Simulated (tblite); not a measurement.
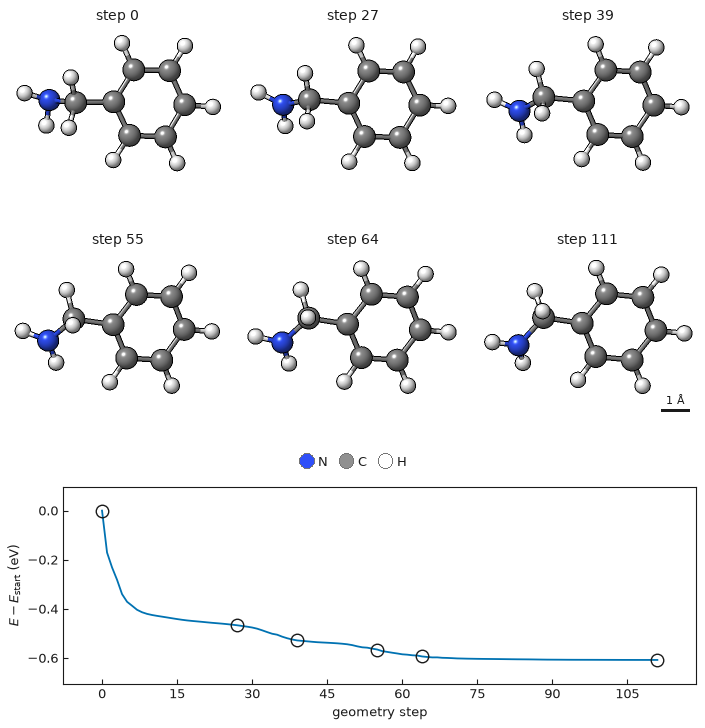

Frames of a relaxation of C7H9N (charge +1, multiplicity 2), marked on the history of the run. A ball-and-stick model, seen at a tilt.

All numbers below come from GFN2-xTB geometry optimisation, gas phase (tblite). 

Question: Describe the path.

Answer: Over 111 geometry steps the energy falls by 0.608 eV. The atom that moves furthest after the best rigid fit is an H atom (1.52 Å). Largest moves by element: H 1.52 Å, N 0.98 Å, C 0.42 Å. Some distances before and after: C–N 1.480 → 1.401 Å, H–N 1.051 → 1.007 Å, C–C 1.388 → 1.413 Å, C–H 1.092 → 1.079 Å. Bond angles that change, for instance: C–N–H 106.2° → 118.7°, H–C–H 112.0° → 102.0°, C–N–H 110.6° → 120.5°. Groups turn about C–C by about 80°. The run took 0.63 s on 1 thread of Arm Neoverse V2, on a shared host. From step 0 to 27: an H atom moves most (0.37 Å), energy −0.467 eV. From step 27 to 39: an H atom moves most (0.41 Å), energy −0.062 eV. From step 39 to 55: an H atom moves most (0.42 Å), energy −0.037 eV. From step 55 to 64: an H atom moves most (0.43 Å), energy −0.028 eV. From step 64 to 111: an H atom moves most (0.39 Å), energy −0.014 eV.

```tsv
step	E − E(0), eV
0	0.0000
1	-0.1707
2	-0.2312
3	-0.2816
4	-0.3400
5	-0.3711
6	-0.3872
7	-0.4037
8	-0.4137
9	-0.4204
10	-0.4249
15	-0.4415
21	-0.4548
26	-0.4643
31	-0.4806
37	-0.5195
42	-0.5340
47	-0.5402
53	-0.5579
58	-0.5785
63	-0.5901
68	-0.5991
74	-0.6030
79	-0.6043
84	-0.6054
90	-0.6067
95	-0.6072
100	-0.6075
106	-0.6078
111	-0.6079
```
